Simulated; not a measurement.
# SnH5 (charge −1): geometry relaxation

The run: geometry relaxation of SnH5, charge −1. Method and program: RHF/def2-TZVPD.

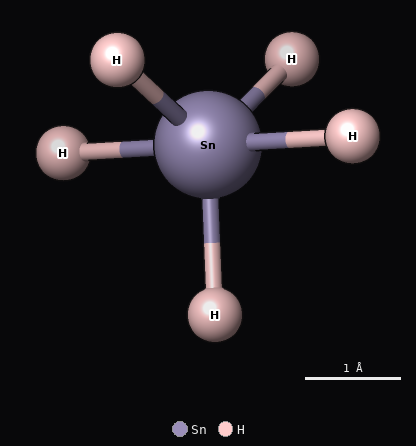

Figure 1. The structure as given in the input (ball-and-stick view, seen at a tilt). Sticks mark near contacts.

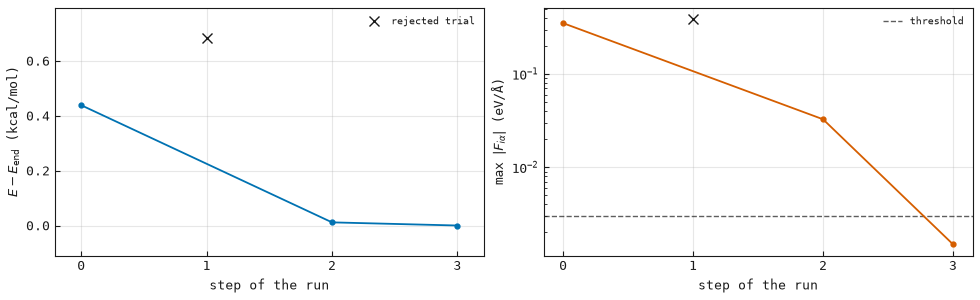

Figure 2. Progress of the relaxation, step by step (the first geometry is step 0 here and step 1 in the log).

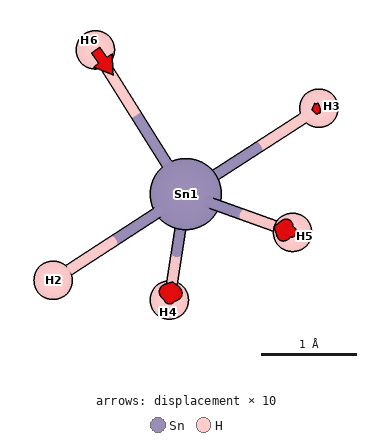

Figure 3. The starting structure with the displacements as red arrows, magnified 10 times (ball-and-stick view, seen at a tilt). The two geometries are laid on each other by the best rigid fit. The energy falls by 0.44 kcal/mol in 3 geometry steps. The largest force component goes from 0.35 to 0.0015 eV/Å. The line search rejected the trial step at point 1 (counted from 0) and went back. The largest moves after the best rigid fit, 0.034 Å, are those of H4 and H6. Largest moves by element: H 0.034 Å, Sn 0.001 Å. Distances before and after: Sn1–H4 1.793 → 1.760 Å, Sn1–H2 1.894 → 1.886 Å. (Atoms are counted from 1 in the order of the input.)

These pictures come from the run below.

**Input file**
```yaml
crystal:
  periodic: [false, false, false]
  atoms:
    - { symbol: Sn, position_ang: [0.000302, -0.001014, -1.7e-05] }
    - { symbol: H, position_ang: [-0.020726, -0.007048, 1.893379] }
    - { symbol: H, position_ang: [0.020249, 0.011221, -1.89384] }
    - { symbol: H, position_ang: [1.792957, 0.011179, 0.018162] }
    - { symbol: H, position_ang: [-0.906889, 1.545004, -0.0044] }
    - { symbol: H, position_ang: [-0.885904, -1.559332, -0.013284] }
total_charge: -1
basis:
  gaussian: { orbitals: def2-TZVPD }
hamiltonian:
  xc: hf
output:
  forces: true
relax:
  f_tol: 0.003
  max_steps: 120
```

Command:
```bash
dft run input.yaml --threads 1 --pin off --max-ram 2560MiB --backend cpu --events-out ev --progress --plain --runs-dir out
```

**Output**
```
The last accepted step is kept in [file] (removed where the run ends without a failure and the disk answers)
Engine: dft, aarch64-unknown-linux-gnu
Functional definition: HF
  exchange = exact_x
  correlation = 0
813 factors; their error is unknown
mean field evaluation 1: about -5881.0010 eV, gradient 1.6e1 eV
mean field evaluation 2: about -5881.8202 eV, gradient 7.0e0 eV
mean field evaluation 4: about -5881.9227 eV, gradient 2.2e-1 eV
mean field evaluation 8: about -5882.2106 eV, gradient 6.6e-1 eV
mean field -5882.21094789 eV, -216.1672652292 hartree, gradient 3.1e-6 eV, S^2 0.000000; 0 other end points of the search recorded, 0 dependent functions left out
the calculation of the forces begins
reference -5882.21094789 eV, -216.1672652292 hartree; 14, 14 occupied and 87, 87 virtual orbitals, 813 factors
relax step   1: F+E_penalty+E_count = -5882.21094789 eV  Δ(F+E_penalty+E_count) = +0.000e0 eV  max|allowed force component| = 3.515e-1 eV/Å  Δτ_max = 0.0000 Å  (32 SCF iters, accepted)
these checks for a lower state are left out or cut short: starts, cluster_reference, orbital_swaps, neighbouring_geometries, increment
813 factors; their error is unknown
mean field evaluation 16: about -5881.9130 eV, gradient 3.7e-2 eV
mean field -5882.20025395 eV, -216.1668722340 hartree, gradient 1.4e-5 eV, S^2 0.000000; 0 other end points of the search recorded, 0 dependent functions left out
the calculation of the forces begins
reference -5882.20025395 eV, -216.1668722340 hartree; 14, 14 occupied and 87, 87 virtual orbitals, 813 factors
relax step   2: F+E_penalty+E_count = -5882.20025395 eV  Δ(F+E_penalty+E_count) = +1.069e-2 eV  max|allowed force component| = 3.917e-1 eV/Å  Δτ_max = 0.0650 Å  (27 SCF iters, rejected (line search))
these checks for a lower state are left out or cut short: starts, cluster_reference, orbital_swaps, neighbouring_geometries, increment
813 factors; their error is unknown
mean field -5882.22946051 eV, -216.1679455555 hartree, gradient 1.4e-5 eV, S^2 0.000000; 0 other end points of the search recorded, 0 dependent functions left out
the calculation of the forces begins
reference -5882.22946051 eV, -216.1679455555 hartree; 14, 14 occupied and 87, 87 virtual orbitals, 813 factors
relax step   3: F+E_penalty+E_count = -5882.22946051 eV  Δ(F+E_penalty+E_count) = -1.851e-2 eV  max|allowed force component| = 3.270e-2 eV/Å  Δτ_max = 0.0323 Å  (28 SCF iters, accepted)
these checks for a lower state are left out or cut short: starts, cluster_reference, orbital_swaps, neighbouring_geometries, increment
813 factors; their error is unknown
mean field evaluation 32: about -5882.2300 eV, gradient 6.8e-6 eV
mean field -5882.22995760 eV, -216.1679638230 hartree, gradient 6.8e-6 eV, S^2 0.000000; 0 other end points of the search recorded, 0 dependent functions left out
the calculation of the forces begins
reference -5882.22995760 eV, -216.1679638230 hartree; 14, 14 occupied and 87, 87 virtual orbitals, 813 factors
relax step   4: F+E_penalty+E_count = -5882.22995760 eV  Δ(F+E_penalty+E_count) = -4.971e-4 eV  max|allowed force component| = 1.490e-3 eV/Å  Δτ_max = 0.0093 Å  (29 SCF iters, accepted)
813 factors; their error is unknown
mean field -5882.22995760 eV, -216.1679638230 hartree, gradient 5.5e-6 eV, S^2 0.000000; 1 other end points of the search recorded, 0 dependent functions left out
the calculation of the forces begins
reference -5882.22995760 eV, -216.1679638230 hartree; 14, 14 occupied and 87, 87 virtual orbitals, 813 factors
Total energy: -5882.22995760 eV, -216.1679638230 hartree
Atom 0 at     0.000004    -0.000014     0.000017 Å, force    -0.000032     0.000062    -0.000133 eV/Å
Atom 1 at    -0.019878    -0.007654     1.885799 Å, force     0.000277     0.000232    -0.001490 eV/Å
Atom 2 at     0.019831     0.007918    -1.885756 Å, force    -0.000168    -0.000699     0.001308 eV/Å
Atom 3 at     1.759697     0.011779     0.018422 Å, force     0.000045     0.000051     0.000407 eV/Å
Atom 4 at    -0.890271     1.518000    -0.003311 Å, force    -0.000140     0.000292     0.000521 eV/Å
Atom 5 at    -0.869393    -1.530019    -0.015171 Å, force     0.000019     0.000062    -0.000613 eV/Å
Dipole moment:     0.000018    -0.000075     0.000038 e Å
```

**Trajectory as extended XYZ (Å, eV, eV/Å), 4 frames, from step=1 to step=4**
```
6
Properties=species:S:1:pos:R:3:forces:R:3 step=1 energy=-5882.21095
Sn    0.0003   -0.0010    0.0000   -0.0025   0.0097  -0.0010
H    -0.0207   -0.0070    1.8934    0.0055  -0.0005  -0.1646
H     0.0202    0.0112   -1.8938   -0.0025  -0.0126   0.1678
H     1.7930    0.0112    0.0182   -0.3515  -0.0046  -0.0011
H    -0.9069    1.5450   -0.0044    0.1745  -0.2980   0.0049
H    -0.8859   -1.5593   -0.0133    0.1764   0.3060  -0.0060
6
Properties=species:S:1:pos:R:3:forces:R:3 step=2 energy=-5882.20025 accepted=F
Sn   -0.0013    0.0050    0.0004    0.0104  -0.0417  -0.0016
H    -0.0144   -0.0071    1.8479   -0.0227  -0.0031   0.3701
H     0.0180   -0.0074   -1.8466    0.0093   0.0565  -0.3776
H     1.7326    0.0126    0.0222    0.3917   0.0159  -0.0100
H    -0.8798    1.5008    0.0033   -0.1815   0.3169  -0.0235
H    -0.8551   -1.5038   -0.0273   -0.2073  -0.3445   0.0427
6
Properties=species:S:1:pos:R:3:forces:R:3 step=3 energy=-5882.22946
Sn    0.0007   -0.0025   -0.0002   -0.0070   0.0269   0.0019
H    -0.0222   -0.0085    1.8796    0.0095   0.0024   0.0327
H     0.0209    0.0153   -1.8802   -0.0032  -0.0288  -0.0303
H     1.7624    0.0117    0.0162   -0.0102  -0.0072   0.0082
H    -0.8902    1.5175   -0.0068   -0.0007  -0.0027   0.0131
H    -0.8716   -1.5334   -0.0086    0.0116   0.0094  -0.0256
6
Properties=species:S:1:pos:R:3:forces:R:3 step=4 energy=-5882.22996
Sn    0.0000    0.0000    0.0000    0.0000   0.0001  -0.0001
H    -0.0199   -0.0077    1.8858    0.0003   0.0002  -0.0015
H     0.0198    0.0079   -1.8858   -0.0002  -0.0007   0.0013
H     1.7597    0.0118    0.0184    0.0000   0.0001   0.0004
H    -0.8903    1.5180   -0.0033   -0.0001   0.0003   0.0005
H    -0.8694   -1.5300   -0.0152    0.0000   0.0001  -0.0006
```

**Summary**

```tsv
quantity	value
outcome	converged
total energy	−5882.2300 eV
mean-field energy	−5882.2300 eV
largest force (length of the vector) at the end	0.002 eV/Å
hardware	1 thread of Arm Neoverse V2, 112 GiB of memory available, shared host
wall time	4.6 s
peak memory	0.14 GiB
```
